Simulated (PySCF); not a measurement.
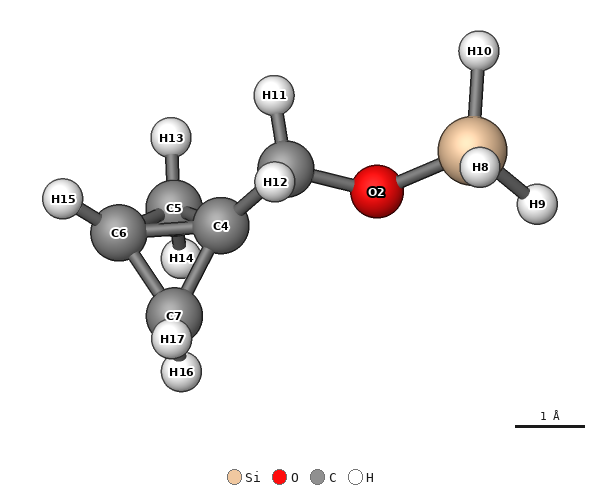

Figure 1. The input geometry (ball-and-stick view, seen at a tilt; atoms are numbered from 1 in the order of the input).

**Excited-state calculation of C₅H₁₀OSi**

System: C₅H₁₀OSi, SMILES [SiH3]OC[C@]12C[C@H]1C2.
Method: TDDFT wB97X-D/def2-SVPD, vertical, gas phase, core orbitals frozen in the response (PySCF 2.14.0).

The geometry comes from this level: GFN2-xTB. It belongs to a series of runs on one base structure; here: constitutional isomer.

**Input file**
```
{"job": {"kind": "uv", "xc": "wB97X-D", "basis": "def2-SVPD", "nstates": 8, "ntriplets": 3}, "charge": 0, "multiplicity": 1}
Si     3.061409     0.406992    -0.556794
O      1.503684    -0.028138    -0.566974
C      0.406649     0.574362     0.062254
C     -0.829966    -0.195831    -0.222904
C     -1.866485    -0.063113    -1.297436
C     -2.262798    -0.059021     0.145571
C     -1.516170    -1.299182     0.524485
H      3.606787     0.410032     0.805909
H      3.601414    -0.644274    -1.400176
H      3.238262     1.758171    -1.102103
H      0.298489     1.605817    -0.302929
H      0.583769     0.610877     1.146804
H     -1.910837     0.876052    -1.835254
H     -2.107710    -0.926685    -1.906744
H     -2.817582     0.645242     0.726652
H     -1.741535    -2.225812     0.009104
H     -1.254377    -1.433460     1.566759
```

The first line tells a small driver script what to run in PySCF; the rest is the geometry in Å.

Machine: 1 CPU thread, shared host.

Launch command:
```bash
OMP_NUM_THREADS=1 python <driver script> task.json out
```

**The program's output**
```
coarse grid: 14344 points
cycle   1  E = -560.6552238226  dE =  1.372e+00  |g| = 6.650e-01  |ddm| = 6.022e+00
cycle   2  E = -560.6243957802  dE =  3.083e-02  |g| = 8.211e-01  |ddm| = 2.010e+00
cycle   3  E = -560.7463557165  dE = -1.220e-01  |g| = 5.055e-02  |ddm| = 9.316e-01
cycle   4  E = -560.7469148738  dE = -5.592e-04  |g| = 2.581e-02  |ddm| = 1.818e-01
cycle   5  E = -560.7470785639  dE = -1.637e-04  |g| = 5.271e-03  |ddm| = 7.032e-02
cycle   6  E = -560.7470860673  dE = -7.503e-06  |g| = 1.369e-03  |ddm| = 2.044e-02
final grid: 132896 points
cycle   7  E = -560.8320683454  dE = -1.340e-04  |g| = 4.854e-03  |ddm| = 2.123e-01
cycle   8  E = -560.8320720696  dE = -3.724e-06  |g| = 3.843e-03  |ddm| = 2.886e-02
cycle   9  E = -560.8320752046  dE = -3.135e-06  |g| = 7.923e-04  |ddm| = 8.593e-03
cycle  10  E = -560.8320753325  dE = -1.279e-07  |g| = 4.485e-04  |ddm| = 2.831e-03
cycle  11  E = -560.8320753750  dE = -4.253e-08  |g| = 7.142e-05  |ddm| = 9.604e-04
cycle  12  E = -560.8320753768  dE = -1.715e-09  |g| = 2.333e-05  |ddm| = 3.294e-04
cycle  13  E = -560.8320753770  dE = -1.999e-10  |g| = 7.227e-06  |ddm| = 1.300e-04
```

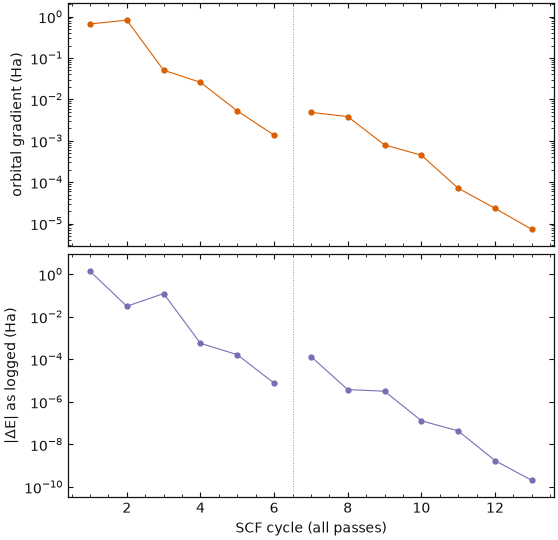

Figure 2. Convergence of the self-consistent field: orbital gradient and size of the energy change against the SCF cycle. The dotted line marks the change from a coarse to the final integration grid. The first 6 cycles use a coarse grid, the final grid takes over at cycle 7, and the field converges after 13 cycles in all.

```
converged SCF energy = -560.8320753770

Static polarisability (au): isotropic 84.969, principal 76.316 80.599 97.992

Singlet excitations
state   eV       nm        f      main configurations
  1   7.1553    173.3   0.00239   H-1->L 0.84, H-3->L 0.09
  2   7.3953    167.7   0.01391   H->L+2 0.52, H->L 0.30, H->L+1 0.15
  3   7.6897    161.2   0.15298   H->L 0.47, H->L+2 0.26, H->L+3 0.12
  4   7.8537    157.9   0.01429   H-2->L 0.78, H-4->L 0.14
  5   8.0898    153.3   0.07638   H->L+3 0.50, H->L+5 0.23
  6   8.1759    151.6   0.00002   H->L+4 0.92
  7   8.3016    149.3   0.06562   H-1->L+1 0.72
  8   8.4759    146.3   0.04173   H->L+7 0.32, H->L+9 0.22, H->L+1 0.17

Triplet excitations (Tamm-Dancoff, eV): 6.9022 6.9199 7.4040
```

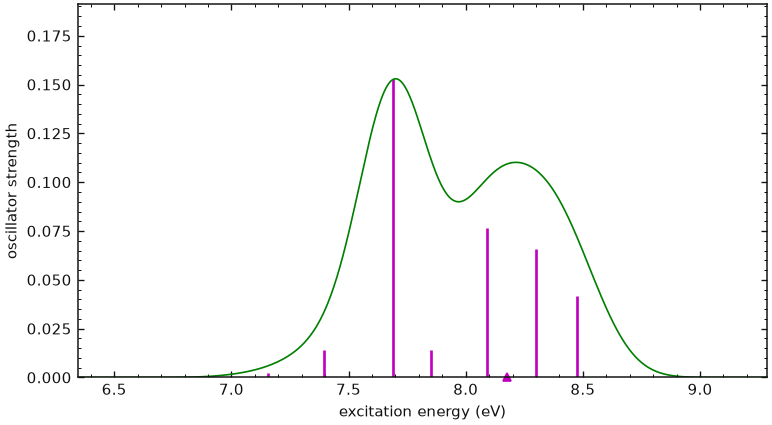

Figure 3. Computed excitations as sticks (degenerate states added up, dark ones marked on the axis), with a Gaussian envelope of 0.35 eV full width at half maximum, scaled to the tallest. Of the 8 states the lowest lies at 7.16 eV (f = 0.002); the strongest line is at 7.69 eV, or 161 nm (f = 0.153).

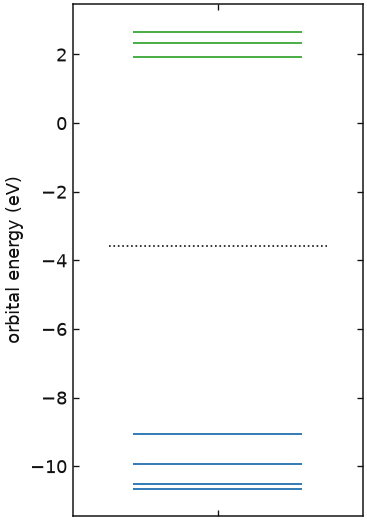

Figure 4. Orbital energies near the frontier; the dotted line parts filled from empty levels, and levels within 0.02 eV of each other stand side by side. Highest filled −9.07 eV, lowest empty 1.93 eV, 11.00 eV apart.

**Key numbers**

- outcome: converged
- total energy: −560.832075 hartree
- HOMO: −9.07 eV
- LUMO: 1.93 eV
- dipole moment: 1.45 D
- mean polarisability: 84.97 a.u.
- lowest singlet excitation: 7.16 eV
- wall time: 89 s
- peak memory: 0.96 GiB

Hardware: one thread of Arm Neoverse N1. The machine was shared with other jobs.
